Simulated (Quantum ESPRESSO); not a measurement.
# O K ELNES/XANES of NiO (Fm-3m) from DFT, part 2 of 4

What does one-electron theory with a core hole give for the O K edge of NiO (Fm-3m)?

Quantum ESPRESSO 7.5; X-ray absorption near-edge structure, plane-wave PAW PBE+U, one-electron final states by a Lanczos continued fraction.

So far. Step 2 (Ground state of the crystal): The mesh shows a gap of 3.16 eV, so the hole is first treated in a charged cell, without the excited electron. Step 3 (Spectrum without a core hole, O atom 3): Main maxima below 24 eV (height): 1.5 eV (1.38), 5.2 eV (1.36), 9.1 eV (3.52), 13.8 eV (1.06) and 23.4 eV (0.43). A K edge sees empty p states; the first features are O p mixed into the empty d states of the Ni neighbours, and the broad ones above probably into the cations' higher empty bands.

## 6. The atom with a core hole

Level of this step: all-electron atom with a core hole and its PAW potential, PBE, scalar-relativistic (Quantum ESPRESSO).

The frozen core must hold the hole, so the absorber gets a data set of its own.

Contents of O.pbe-n-kjpaw-1sch.ld1.in:

```
&input
   title='O', zed=8., rel=1, iswitch=3, dft='PBE',
   config='1s1 2s2 2p5'
/
&inputp
   file_pseudopw='O.pbe-n-kjpaw-1sch.UPF', author='',
   lpaw=.true.,
   pseudotype=3,
   lloc=-1,
   rcloc=1.1,
   which_augfun='PSQ',
   rmatch_augfun_nc=.true.,
   nlcc=.true.,
   new_core_ps=.true.,
   rcore=0.7,
   tm=.true.,
   zval=7,
   lgipaw_reconstruction=.true., use_paw_as_gipaw=.true.
/
4
2S  1  0  2.00  0.00  1.00  1.30  0.0
2S  1  0  0.00  1.00  1.00  1.30  0.0
2P  2  1  5.00  0.00  0.90  1.35  0.0
2P  2  1  0.00  0.05  0.90  1.35  0.0
```

Started as:

```sh
ld1.x < O.pbe-n-kjpaw-1sch.ld1.in > O.pbe-n-kjpaw-1sch.ld1.out
```

Output:

```text
     [... banner and references ...]
PAW data will be used for GIPAW calculation
     --------------------------- All-electron run ----------------------------

     O
     scalar relativistic calculation

     atomic number is  8.00
     dft =PBE   lsd =0 sic =0 latt =0  beta=0.20 tr2=1.0E-14
     Exchange-correlation= PBE
                           (   1   4   3   4   0   0   0)
     mesh =1095 r(mesh) =  99.04343 a.u. xmin = -7.00 dx = 0.01250
     1 Ry =  13.60569312 eV, c = 137.03599908

     n l     nl                  e(Ry)          e(Ha)          e(eV)
     1 0     1S 1( 1.00)       -42.2555       -21.1277      -574.9151
     2 0     2S 1( 2.00)        -1.9484        -0.9742       -26.5092
     2 1     2P 1( 5.00)        -0.8534        -0.4267       -11.6109

     final scf error:  9.0E-15 reached in  28 iterations

     Etot =    -110.691273 Ry,     -55.345636 Ha,   -1506.031488 eV

     Ekin =     110.377054 Ry,      55.188527 Ha,    1501.756329 eV
     Encl =    -271.747232 Ry,    -135.873616 Ha,   -3697.309445 eV
     Eh   =      64.143532 Ry,      32.071766 Ha,     872.717207 eV
     Exc  =     -13.464627 Ry,      -6.732313 Ha,    -183.195579 eV

     normalization and overlap integrals

     s(1S/1S) =  1.000000  <r> =   0.1922  <r2> =    0.0497  r(max) =   0.1266
     s(1S/2S) = -0.000243
     s(2S/2S) =  1.000000  <r> =   1.0648  <r2> =    1.3830  r(max) =   0.8151
     s(2P/2P) =  1.000000  <r> =   1.0977  <r2> =    1.6069  r(max) =   0.7104

     ------------------------ End of All-electron run ------------------------

     --------------------- Generating PAW atomic setup --------------------

      Generating local potential from pseudized AE potential:
      Matching radius rcloc =   1.1000

[...]
(   1   4   3   4   0   0   0)
     mesh =1095 r(mesh) =  99.04343 a.u. xmin = -7.00 dx = 0.01250
     1 Ry =  13.60569312 eV, c = 137.03599908

     n l     nl                  e(Ry)          e(Ha)          e(eV)
[...]
final scf error:  9.0E-15 reached in  28 iterations

     Etot =    -110.691273 Ry,     -55.345636 Ha,   -1506.031488 eV

     Ekin =     110.377054 Ry,      55.188527 Ha,    1501.756329 eV
     Encl =    -271.747232 Ry,    -135.873616 Ha,   -3697.309445 eV
     Eh   =      64.143532 Ry,      32.071766 Ha,     872.717207 eV
     Exc  =     -13.464627 Ry,      -6.732313 Ha,    -183.195579 eV

     normalization and overlap integrals

     s(1S/1S) =  1.000000  <r> =   0.1922  <r2> =    0.0497  r(max) =   0.1266
     s(1S/2S) = -0.000243
     s(2S/2S) =  1.000000  <r> =   1.0648  <r2> =    1.3830  r(max) =   0.8151
     s(2P/2P) =  1.000000  <r> =   1.0977  <r2> =    1.6069  r(max) =   0.7104

     ------------------------ End of All-electron run ------------------------

     ---------------------- Testing the pseudopotential ----------------------

     O
     scalar relativistic calculation

     atomic number is  8.00   valence charge is  7.00
     dft = SLA  PW   PBX  PBC   lsd =0 sic =0 latt =0  beta=0.20 tr2=1.0E-14
     mesh =1095 r(mesh) =  99.04343 xmin = -7.00 dx = 0.01250

     n l     nl             e AE (Ry)        e PS (Ry)    De AE-PS (Ry)
     1 0     2S   1( 2.00)       -1.94839       -1.94839        0.00000
     2 1     2P   1( 5.00)       -0.85338       -0.85339        0.00001

     eps = 6.0E-18  iter =  4

     Etot =    -110.691273 Ry,     -55.345636 Ha,   -1506.031488 eV
     Etotps =   -51.563652 Ry,     -25.781826 Ha,    -701.559225 eV

     Ekin =      48.398334 Ry,      24.199167 Ha,     658.492884 eV
     Encl =    -128.343327 Ry,     -64.171663 Ha,   -1746.199920 eV
     Ehrt =      41.845963 Ry,      20.922981 Ha,     569.343330 eV
     Ecxc =     -13.464622 Ry,      -6.732311 Ha,    -183.195520 eV
     (Ecc =      -0.076871 Ry,      -0.038436 Ha,      -1.045890 eV)

     ---------------------- End of pseudopotential test ----------------------
```

The job ended after 0.76 s (1 MPI rank of Arm Neoverse N1, shared host; peak memory 0.12 GiB).

Removing the core electron and adding it to the valence shell costs the free atom 534.9 eV.

## 7. Supercell with FCH, O atom 3

The holes are 5.9 Å apart. The excited electron is left out and a uniform background balances the charge.

Contents of scf.in:

```
&control
   calculation='scf', prefix='x', pseudo_dir='../pp', outdir='tmp', tprnfor=.true.
/
&system
   ibrav=0, nat=16, ntyp=4, nbnd=79
   ecutwfc=50, ecutrho=360
   occupations='smearing', smearing='gaussian', degauss=0.003
   tot_charge=1
   nspin=2
   starting_magnetization(1)=0.20
   starting_magnetization(2)=-0.20
/
&electrons
   conv_thr=1.6e-07, electron_maxstep=120
   mixing_beta=0.3, mixing_mode='local-TF'
/
ATOMIC_SPECIES
Ni 1.0 Ni.pbe-n-kjpaw.UPF
Ni2 1.0 Ni.pbe-n-kjpaw.UPF
Oh 1.0 O.pbe-n-kjpaw-1sch.UPF
O 1.0 O.pbe-n-kjpaw.UPF
CELL_PARAMETERS angstrom
  -4.17180328 4.17180328 0.00000000
  -4.17180328 -4.17180328 0.00000000
  4.17180328 0.00000000 4.17180328
ATOMIC_POSITIONS crystal
Ni   0.00000000 0.00000000 0.00000000
Ni   0.50000000 0.00000000 0.00000000
Ni   0.50000000 0.50000000 0.50000000
Ni   0.00000000 0.50000000 0.50000000
Ni2  0.50000000 0.50000000 0.00000000
Ni2  0.00000000 0.50000000 0.00000000
Ni2  0.00000000 0.00000000 0.50000000
Ni2  0.50000000 0.00000000 0.50000000
Oh   0.25000000 0.75000000 0.50000000
O    0.75000000 0.75000000 0.50000000
O    0.75000000 0.25000000 0.00000000
O    0.25000000 0.25000000 0.00000000
O    0.75000000 0.25000000 0.50000000
O    0.25000000 0.25000000 0.50000000
O    0.25000000 0.75000000 0.00000000
O    0.75000000 0.75000000 0.00000000
K_POINTS automatic
4 4 4 0 0 0
HUBBARD (ortho-atomic)
U Ni-3d 7
U Ni2-3d 7
```

Started as:

```sh
OMP_NUM_THREADS=1 mpirun --oversubscribe --bind-to none -np 8 pw.x -nk 8 -in scf.in > scf.out
```

Output:

```text
     [... banner and references ...]
[banner, memory and clock lines left out]
using ibrav=0 with symmetry is DISCOURAGED, use correct ibrav instead

     G-vector sticks info

     bravais-lattice index     =            0
     lattice parameter (alat)  =      11.1490  a.u.
     unit-cell volume          =     979.9368 (a.u.)^3
     number of atoms/cell      =           16
     number of atomic types    =            4
     number of electrons       =       128.00
     number of Kohn-Sham states=           79
     kinetic-energy cutoff     =      50.0000  Ry
     charge density cutoff     =     360.0000  Ry
     scf convergence threshold =      1.6E-07
     mixing beta               =       0.3000
     number of iterations used =            8  local-TF  mixing
     Exchange-correlation= SLA  PW   PBX  PBC
                           (   1   4   3   4   0   0   0)
     Hubbard projectors: ortho-atomic
     Hubbard parameters of DFT+U (Dudarev formulation) in eV:
     U(Ni-3d) =  7.0000
     U(Ni2-3d) =  7.0000

     Internal variables: lda_plus_u =T, lda_plus_u_kind = 0

     Internal variables: orbital_resolved =F, hub_pot_fix =F, apply_U = F

     celldm(1)=  11.149045  celldm(2)=   0.000000  celldm(3)=   0.000000
     celldm(4)=   0.000000  celldm(5)=   0.000000  celldm(6)=   0.000000

     crystal axes: (cart. coord. in units of alat)
               a(1) = (  -0.707107   0.707107   0.000000 )
               a(2) = (  -0.707107  -0.707107   0.000000 )
               a(3) = (   0.707107   0.000000   0.707107 )

     reciprocal axes: (cart. coord. in units 2 pi/alat)
[...]
-11.7284  -7.6079  -6.4078  -6.4078  -6.3564  -6.3561  -6.3561  -6.3086
     1.7658   1.7658   1.7902   3.0605   3.4610   3.4610   3.6339   3.8526
     3.9279   3.9279   4.3759   4.3759   4.6580   4.6617   4.6617   4.7632
[...]
9.7462   9.7462   9.7952   9.8366   9.8366   9.8444  10.0831  10.0831
    13.2723  14.8937  14.8937  15.0747  15.1610  15.1880  15.1880  15.7006
    15.7006  17.0097  17.6491  17.6498  17.6498  18.0099  18.0099

     [... bands of 25 further k-points ...]

     the Fermi energy is    12.7755 ev

!    total energy              =   -1828.84748556 Ry
     total all-electron energy =    -25497.036979 Ry
     estimated scf accuracy    <       0.00000003 Ry
     smearing contrib. (-TS)   =      -0.00000000 Ry
     internal energy E=F+TS    =   -1828.84748556 Ry

     The total energy is F=E-TS. E is the sum of the following terms:
     one-electron contribution =    -128.26179196 Ry
     hartree contribution      =     221.82184228 Ry
     xc contribution           =    -395.31511669 Ry
     ewald contribution        =    -775.48398973 Ry
     Hubbard energy            =       0.51377558 Ry
     one-center paw contrib.   =    -752.12220504 Ry

     total magnetization       =    -0.00 Bohr mag/cell
     absolute magnetization    =    14.67 Bohr mag/cell

     convergence has been achieved in  22 iterations

     Forces acting on atoms (cartesian axes, Ry/au):

     atom    1 type  1   force =    -0.00010067   -0.00010067   -0.00010067
     atom    2 type  1   force =     0.00050638    0.00050638    0.06149318
     atom    3 type  1   force =     0.00050638    0.06149318    0.00050638
[...]
atom   15 type  4   force =     0.00000421    0.00000352    0.00000421
     atom   16 type  4   force =     0.00000352    0.00000421    0.00000421

     Total force =     0.150645     Total SCF correction =     0.000121

     XML data file, charge density, pseudopotentials, collected wavefunctions
```

Run time: 7.4 min. Hardware: 8 MPI ranks; peak memory 0.3 GiB; 59 min of CPU time.

Energy with the hole: -346904.861 eV, cores included.

## 8. Spectrum with FCH, O atom 3

The Lanczos recursion gives the spectrum without computing empty bands; each polarisation needs a run of its own on the full k mesh. xe0 is set between filled and empty states, and states below it are cut. The file of filecore holds the core orbital, taken from the hole-free data set.

Contents of xspectra.in:

```
&input_xspectra
   calculation='xanes_dipole', edge='K'
   prefix='x', outdir='tmp', xiabs=3, xe0=11.8526
   xonly_plot=.false., x_save_file='xanes.sav'
   xniter=3000, xcheck_conv=20, xerror=0.005
   xcoordcrys=.false., xepsilon(1)=1, xepsilon(2)=0, xepsilon(3)=0
/
&plot
   xnepoint=413, xemin=-10, xemax=45, terminator=.true., cut_occ_states=.true.
   xgamma=0.4
/
&pseudos
   filecore='../O.wfc'
/
&cut_occ
   cut_desmooth=0.1, cut_stepl=0.05, cut_stepu=0.05, cut_ierror=1e-5
/
6 6 6 0 0 0
```

Started as:

```sh
OMP_NUM_THREADS=1 mpirun --oversubscribe --bind-to none -np 8 xspectra.x -nk 8 -in xspectra.in > xspectra.out
```

Output:

```text
     [... banner and references ...]
Reading input_file

     calculation: xanes_dipole

     xepsilon  [cartesian coordinates]:   1.000000   0.000000   0.000000

     xonly_plot: FALSE
        => complete calculation: Lanczos + spectrum plot

     filecore (core-wavefunction file): ../O.wfc

     main plot parameters:
        cut_occ_states: TRUE
        gamma_mode:  constant
        -> using xgamma [eV]:  0.40
        xemin [eV]: -10.00
        xemax [eV]:  45.00
        xnepoint:  413
        xe0 [eV]:  11.852600 (energy zero read in input file)

     WARNING: variable ef_r is obsolete

                      Reading SCF save directory: x.save

     tmp/x.save/

     Exchange-correlation= PBE
                           (   1   4   3   4   0   0   0)

     G-vector sticks info

                           Getting the Fermi energy

     From SCF save directory (spin polarized work):
        ehomo [eV]:   10.4330 (highest occupied level:max of up and down)
        elumo [eV]:   13.2723 (lowest occupied level:min of up and down)
        ef    [eV]:   10.4330

     -> ef (in eV) will be written in x_save_file

                           Energy zero of the spectrum

     -> ef will NOT be used as energy zero of the spectrum
       (because xe0 read in input file)

     G-vector sticks info

     bravais-lattice index     =            0
     lattice parameter (alat)  =      11.1490  a.u.
     unit-cell volume          =     979.9368 (a.u.)^3
     number of atoms/cell      =           16
     number of atomic types    =            4
     number of electrons       =       128.00
     number of Kohn-Sham states=           79
     kinetic-energy cutoff     =      50.0000  Ry
     charge density cutoff     =     360.0000  Ry
     Exchange-correlation= PBE
                           (   1   4   3   4   0   0   0)
     Hubbard projectors: ortho-atomic
     Hubbard parameters of DFT+U (Dudarev formulation) in eV:
     U(Ni-3d) =  7.0000
     U(Ni2-3d) =  7.0000

     Internal variables: lda_plus_u =T, lda_plus_u_kind = 0

     Internal variables: orbital_resolved =F, hub_pot_fix =F, apply_U = F

     celldm(1)=  11.149045  celldm(2)=   0.000000  celldm(3)=   0.000000
     celldm(4)=   0.000000  celldm(5)=   0.000000  celldm(6)=   0.000000

     crystal axes: (cart. coord. in units of alat)
               a(1) = (  -0.707107   0.707107   0.000000 )
               a(2) = (  -0.707107  -0.707107   0.000000 )
               a(3) = (   0.707107   0.000000   0.707107 )

     reciprocal axes: (cart. coord. in units 2 pi/alat)
               b(1) = ( -0.707107  0.707107  0.707107 )
               b(2) = ( -0.707107 -0.707107  0.707107 )
               b(3) = (  0.000000  0.000000  1.414214 )

     PseudoPot. #1 for Ni:     Pseudo is Projector augmented-wave + core cor, Zval = 10.0

     PseudoPot. #2 for Ni:     Pseudo is Projector augmented-wave + core cor, Zval = 10.0

     ../pp/O.pbe-n-kjpaw-1sch.UPF
     Pseudo is Projector augmented-wave + core cor, Zval =  7.0
     Shape of augmentation charge: PSQ
     Using radial grid of 1095 points,  4 beta functions with:
                l(1) =   0
                l(2) =   0
                l(3) =   1
                l(4) =   1
     Q(r) pseudized with 0 coefficients

     ../pp/O.pbe-n-kjpaw.UPF
     Pseudo is Projector augmented-wave + core cor, Zval =  6.0
     Shape of augmentation charge: PSQ
     Using radial grid of 1095 points,  4 beta functions with:
                l(1) =   0
                l(2) =   0
                l(3) =   1
                l(4) =   1
     Q(r) pseudized with 0 coefficients

     atomic species   valence    mass     pseudopotential
     Ni               10.00     1.00000     Ni( 1.00)
     Ni2              10.00     1.00000     Ni( 1.00)
     Oh                7.00     1.00000     O ( 1.00)
     O                 6.00     1.00000     O ( 1.00)

     Starting magnetic structure
     atomic species   magnetization
     Ni              0.200
     Ni2            -0.200
     Oh              0.000
     O               0.000

[...]
Tr[ns(  8)] (up, down, total) =   3.22978  4.98082  8.21059
     Atomic magnetic moment for atom   8 =  -1.75104
     SPIN  1
     eigenvalues:
[...]
eigenvectors (columns):
[...]
occupation matrix ns (before diag.):
[...]
SPIN  2
     eigenvalues:
[...]
eigenvectors (columns):
[...]
occupation matrix ns (before diag.):
[...]
-0.000  0.000  0.997  0.000 -0.000
      -0.000 -0.000  0.000  0.995  0.000
      -0.000  0.000 -0.000  0.000  0.997

     Number of occupied Hubbard levels =   65.6940

     Atomic wfc used for Hubbard projectors are orthogonalized

     Starting wfcs are  104 atomic wfcs
     Checking if some PAW data can be deallocated...

               Reading core wavefunction file for the absorbing atom

     ../O.wfc successfully read

                              Attributing the PAW radii
                     for the absorbing atom [units: Bohr radius]

        PAW proj 1: r_paw(l= 0)= 1.95  (1.5*r_cut)
        PAW proj 2: r_paw(l= 0)= 1.95  (1.5*r_cut)
        PAW proj 3: r_paw(l= 1)= 2.03  (1.5*r_cut)
        PAW proj 4: r_paw(l= 1)= 2.03  (1.5*r_cut)

        NB: The calculation will not necessary use all these r_paw values.
            - For a edge in the electric-dipole approximation,
              only the r_paw(l=1) values are used.
            - For a K edge in the electric-quadrupole approximation,
              only the r_paw(l=2) values are used.

            - For a L2 or L3 edge in the electric-quadrupole approximation,

              all projectors (s, p and d) are used.

                          Starting XANES calculation
                     in the electric dipole approximation

     Method of calculation based on the Lanczos recursion algorithm
        - STEP 1: Construction of a kpoint-dependent Lanczos basis,
          in which the Hamiltonian is tridiagonal (each 'iter'
          corresponds to the calculation of one more Lanczos vector)
        - STEP 2: Calculation of the cross-section as a continued fraction
          averaged over the k-points.

     ... Begin STEP 1 ...

        Radial transition matrix element(s) used in the calculation of the
        initial vector of the Lanczos basis (|tilde{phi}_abs> normalized)
        | For PAW proj. (l=1) #1: radial matrix element =   0.158955460
        | For PAW proj. (l=1) #2: radial matrix element =   0.203554481

NB: the    54 k-point are not all listed below because npool=  8
        |-------------------------------------------------------------
        ! k-point #     1:  ( 0.0000,  0.0000,  0.0000),  0.0046,   1
        |-------------------------------------------------------------
 okvan= T
        |   Norm of the initial Lanczos vector: 0.10977953E+00
        |   Estimated error at iter     20:   1.00560587
        |   Estimated error at iter     40:   0.52354529
        |   Estimated error at iter     60:   0.50894275
        |   Estimated error at iter     80:   0.25110877
        |   Estimated error at iter    100:   0.09483428
[...]
!   => CONVERGED at iter    220 with error=  0.00388602
        |-------------------------------------------------------------
        ! k-point #     2:  ( 0.0000,  0.0000,  0.2357),  0.0046,   1
        |-------------------------------------------------------------
 okvan= T
        |   Norm of the initial Lanczos vector: 0.10981309E+00
[...]
!   => CONVERGED at iter    300 with error=  0.00397388
        |-------------------------------------------------------------
     [... 51 further k-points ...]
        ! k-point #    54:  (-0.3536, -0.1179,  1.5321),  0.0046,   1
        |-------------------------------------------------------------
 okvan= T
        |   Norm of the initial Lanczos vector: 0.10979244E+00
[...]
|   Estimated error at iter    360:   0.00619042
        |   Estimated error at iter    380:   0.01004634
        |   Estimated error at iter    400:   0.01178499
        !   => CONVERGED at iter    420 with error=  0.00299743

     Results of STEP 1 successfully written in x_save_file
     x_save_file name:
     ->  xanes.sav
     x_save_file version:  2

     ... End STEP 1 ...

     ... Begin STEP 2 ...

     The spectrum is calculated using the following parameters:
        xe0 [eV]:   11.8526
        the occupied states are elimintate from the spectrum
        xemin [eV]: -10.00
        xemax [eV]:  45.00
        xnepoint:  413
        constant broadening parameter [eV]:    0.400
        Core level energy [eV]:  -543.1
         (from electron binding energy of neutral atoms in X-ray data booklet)

     Cross-section successfully written in xanes.dat

     ... End STEP 2 ...

                                END JOB XSpectra
```

The job ended after 10 min (8 MPI ranks; peak memory 0.19 GiB; 83 min of CPU time).

The O K spectrum, O atom 3, full core hole (charged cell) (energy from the lowest empty level; intensity scaled to a mean of 1 over the first 20 eV; the points at xe0, where the cut of filled states can leave a spike, are interpolated):

| E (eV) | intensity |
| --- | --- |
| -2.0 | 0.05 |
| -0.5 | 0.11 |
| 1.0 | 0.74 |
| 2.5 | 0.67 |
| 4.0 | 1.26 |
| 5.5 | 2.20 |
| 7.0 | 1.67 |
| 8.5 | 2.53 |
| 10.0 | 1.13 |
| 11.5 | 0.39 |
| 13.0 | 0.64 |
| 14.5 | 0.71 |
| 16.0 | 0.45 |
| 17.5 | 0.32 |
| 19.0 | 0.26 |
| 20.5 | 0.27 |
| 22.0 | 0.37 |
| 23.5 | 0.49 |
| 25.0 | 0.42 |
| 26.5 | 0.67 |
| 28.0 | 1.65 |
| 29.5 | 2.04 |
| 31.0 | 0.74 |

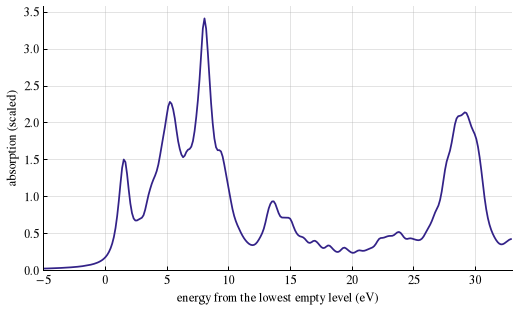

The O K edge, O atom 3, full core hole (charged cell): main maxima at 1.5, 5.3 and 8.1 eV.

Main maxima below 24 eV (height): 1.5 eV (1.50), 5.3 eV (2.28), 8.1 eV (3.41), 13.7 eV (0.93) and 23.8 eV (0.52). 

The hole costs E(hole) − E(ground) = 525.81 eV, and the lowest empty level of the hole cell lies at 13.27 eV, which puts the zero at 539.08 eV. One term is added: -8.91 eV, since the hole is spin-paired here and a spin-polarised one costs that much less in the free atom (computed apart). The photon energy is then 530.17 eV. The functional and the charged cell's background leave an error of a few eV in such absolute values.

(Part 2 of 4 ends here.)

[Banner, clock and machine lines of the logs are left out without a mark of their own.]

[Logs are printed without paths, hosts, clocks, repeated set-up lines and the standing remarks that a program may print on its own settings, such as how far it seeks lower states.]

[Hosts, paths, dates, database ids (printed as entryN), source tags and the programs' standing remarks are cut or masked in the printed files.]

[Lists of maxima count a maximum above −3 eV only where it reaches 4 % of the highest in the window and stands out from its surroundings by 2 % of it (1.5 % where it reaches 55 %); shoulders and weaker maxima are passed over, and of the rest the first, up to two pre-edge ones and the few strongest are named.]
